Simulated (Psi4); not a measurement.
# CHClFNSi (SMILES FC1=N[SiH]1Cl): PBE0/6-31G(d) (spherical functions)

What is the vertical ionisation energy of CHClFNSi at PBE0/6-31G* (spherical functions)? 

The calculation is run with Psi4 1.11.

1 further run of the same task is left out (it didn't finish).

## 1. The molecule

CHClFNSi: 6 atoms, total charge 0, spin state singlet. SMILES: `FC1=N[SiH]1Cl`. The shape is that of a PBE0-D4/def2-TZVP optimisation.

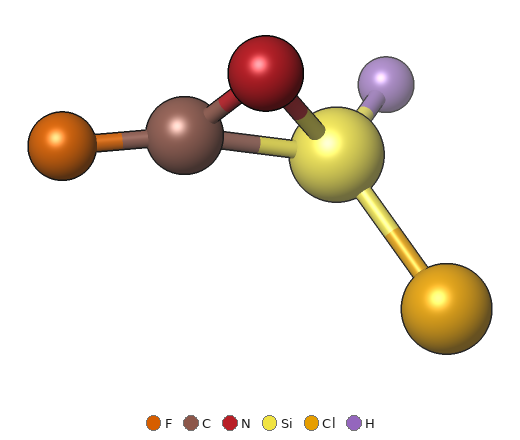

The structure, seen from a chosen angle (fluorine orange, carbon brown, nitrogen red, silicon yellow, chlorine amber, hydrogen purple).

## 2. The energy at PBE0/6-31G(d) (spherical functions)

The input, calc.inp:

```
memory 2200 MB

molecule mol {
  0 1
  F      0.158300    -2.281300    -0.638700
  C      0.216600    -1.043700    -0.212100
  N      1.240300    -0.391700     0.161000
  Si    -0.233900     0.593200     0.234800
  Cl    -0.525700     2.070200    -1.116500
  H     -0.813600     0.989400     1.525400
  symmetry c1
  no_reorient
  no_com
}

set {
  basis 6-31G*
  puream true
  e_convergence 1e-09
  d_convergence 1e-08
  scf_type pk
  dft_radial_points 99
  dft_spherical_points 590
}

result, w = energy('pbe0', return_wfn=True)
oeprop(w, 'LOWDIN_CHARGES', 'MAYER_INDICES', 'QUADRUPOLE')
print_variables()
```

Run with:

```console
psi4 -i calc.inp -o calc.out -n 1
```

calc.out:

```text
[...]
  Running in c1 symmetry.
[...]
  Nuclear repulsion =  257.916144657430209
[...]
  Multiplicity = 1
[...]
  Nalpha       = 27
  Nbeta        = 27
[...]
    Number of basis functions: 80
[...]
   @RKS iter   1:  -942.28100076072496    8.87390e-02   7.78875e-03 DIIS/ADIIS
[...]
   @RKS iter  12:  -942.46928922066888   -3.41061e-12   5.83732e-09 DIIS
[...]
    Orbital Energies [Eh]
    ---------------------
    Doubly Occupied:
       1A   -101.721553     2A    -66.327540     3A    -24.829992
       4A    -14.418450     5A    -10.369774     6A     -9.554448
       7A     -7.287184     8A     -7.281187     9A     -7.280666
      10A     -5.408145    11A     -3.742921    12A     -3.741748
      13A     -3.740056    14A     -1.298922    15A     -0.992325
      16A     -0.881598    17A     -0.644473    18A     -0.585886
      19A     -0.521325    20A     -0.509254    21A     -0.474812
      22A     -0.442346    23A     -0.407528    24A     -0.381168
      25A     -0.359942    26A     -0.357231    27A     -0.279190
[...]
  @RKS Final Energy:  -942.46928922066888
   => Energetics <=
    Nuclear Repulsion Energy =            257.9161446574302090
    One-Electron Energy =               -1814.5121678900982261
    Two-Electron Energy =                 668.5184258461035824
    DFT Exchange-Correlation Energy =     -54.3916918341046056
    Empirical Dispersion Energy =           0.0000000000000000
    VV10 Nonlocal Energy =                  0.0000000000000000
    Total Energy =                       -942.4692892206688839
[...]
 Multipole Moments:
 ------------------------------------------------------------------------------------
     Multipole            Electronic (a.u.)      Nuclear  (a.u.)        Total (a.u.)
 ------------------------------------------------------------------------------------
 L = 1.  Multiply by 2.5417464519 to convert [e a0] to [Debye]
 Dipole X            :          2.3687908           -3.0588997           -0.6901089
 Dipole Y            :        -28.0201201           28.2548071            0.2346870
 Dipole Z            :         38.2910758          -37.9113076            0.3797683
 Magnitude           :                                                    0.8219198
 L = 2.  Multiply by 1.3450342976 to convert [e a0^2] to [Debye ang]
 Quadrupole XX       :        -94.7116505           62.1416498          -32.5700007
 Quadrupole XY       :        105.2246488         -104.4749946            0.7496542
[...]
```

Run time: 19 s. Hardware: 1 thread of Intel Xeon Platinum 8259CL at 2.50GHz (Skylake/Cascade Lake), shared host; peak memory 0.91 GiB.

## 3. The doublet cation at the same level

The input, calc.py:

```python
import psi4

psi4.set_memory('2200 MB')
psi4.set_num_threads(1)
psi4.set_output_file('chclfnsi.out', False)

m = psi4.geometry("""
1 2
F      0.158300    -2.281300    -0.638700
C      0.216600    -1.043700    -0.212100
N      1.240300    -0.391700     0.161000
Si    -0.233900     0.593200     0.234800
Cl    -0.525700     2.070200    -1.116500
H     -0.813600     0.989400     1.525400
units angstrom
symmetry c1
no_reorient
no_com
""")

psi4.set_options({
    'reference': 'uks',
    'puream': True,
    'e_convergence': 1e-09,
    'd_convergence': 1e-08,
    'scf_type': 'pk',
    'dft_radial_points': 99,
    'dft_spherical_points': 590,
    'maxiter': 100,
})

energy_value, wavefunction = psi4.energy('pbe0/6-31G*', return_wfn=True)
psi4.oeprop(wavefunction, 'QUADRUPOLE', 'WIBERG_LOWDIN_INDICES', 'DIPOLE', title='PBE0')
print(f'pbe0/6-31G* energy: {energy_value:.10f} Eh')
```

Run with:

```console
python calc.py
```

chclfnsi.out:

```text
[...]
  Running in c1 symmetry.
[...]
  Nuclear repulsion =  257.916144657430209
[...]
  Multiplicity = 2
[...]
  Nalpha       = 27
  Nbeta        = 26
[...]
    Number of basis functions: 80
[...]
   @UKS iter   1:  -941.99437947378215    3.75360e-01   5.95529e-03 DIIS/ADIIS
[...]
   @UKS iter  17:  -942.10663029972818   -7.95808e-13   4.74227e-09 DIIS
[...]
   @S^2 Observed:                7.556785751E-01
[...]
    Orbital Energies [Eh]
    ---------------------
    Alpha Occupied:
       1A   -101.935391     2A    -66.591152     3A    -25.091771
       4A    -14.742194     5A    -10.662540     6A     -9.766612
       7A     -7.499548     8A     -7.494753     9A     -7.491781
      10A     -5.669482    11A     -4.005997    12A     -4.003369
      13A     -3.999573    14A     -1.554027    15A     -1.295641
      16A     -1.090885    17A     -0.902997    18A     -0.865578
      19A     -0.774460    20A     -0.766791    21A     -0.739520
      22A     -0.672786    23A     -0.667648    24A     -0.612700
      25A     -0.610067    26A     -0.570939    27A     -0.564135
    Alpha Virtual:
[...]
  @UKS Final Energy:  -942.10663029972818
   => Energetics <=
    Nuclear Repulsion Energy =            257.9161446574302090
    One-Electron Energy =               -1801.1591201204246318
    Two-Electron Energy =                 655.2452052203733501
    DFT Exchange-Correlation Energy =     -54.1088600571072647
    Empirical Dispersion Energy =           0.0000000000000000
    VV10 Nonlocal Energy =                  0.0000000000000000
    Total Energy =                       -942.1066302997281809
[...]
 Multipole Moments:
 ------------------------------------------------------------------------------------
     Multipole            Electronic (a.u.)      Nuclear  (a.u.)        Total (a.u.)
 ------------------------------------------------------------------------------------
 L = 1.  Multiply by 2.5417464519 to convert [e a0] to [Debye]
 Dipole X            :          2.7403997           -3.0588997           -0.3185000
 Dipole Y            :        -28.0648766           28.2548071            0.1899304
 Dipole Z            :         38.0316285          -37.9113076            0.1203209
 Magnitude           :                                                    0.3898627
 L = 2.  Multiply by 1.3450342976 to convert [e a0^2] to [Debye ang]
 Quadrupole XX       :        -88.7597505           62.1416498          -26.6181008
 Quadrupole XY       :        103.3349111         -104.4749946           -1.1400834
[...]
```

Standard output:

```text
pbe0/6-31G* energy: -942.1066302997 Eh
```

It took 31 s on 1 thread of Intel Xeon Platinum 8259CL at 2.50GHz (Skylake/Cascade Lake), shared host; peak memory 0.91 GiB.

## 4. What came out

At PBE0/6-31G* (spherical functions):

```
                                          quantity          value
                    singlet CHClFNSi: total energy  -942.46929 Eh
                   singlet CHClFNSi: dipole moment         2.09 D
                     singlet CHClFNSi: HOMO energy       -7.60 eV
                     singlet CHClFNSi: LUMO energy       -0.63 eV
                   singlet CHClFNSi: HOMO–LUMO gap        6.97 eV
                      doublet cation: total energy  -942.10663 Eh
doublet cation: HOMO energy (highest over α and β)      -15.34 eV
 doublet cation: LUMO energy (lowest over α and β)      -12.12 eV
                              doublet cation: ⟨S²⟩          0.756
vertical ionisation energy (to the doublet cation)       9.868 eV
```

In words: The vertical ionisation energy comes to 9.87 eV (228 kcal/mol). −ε(HOMO) before ionisation, 7.60 eV, is 2.27 eV below this ionisation energy.
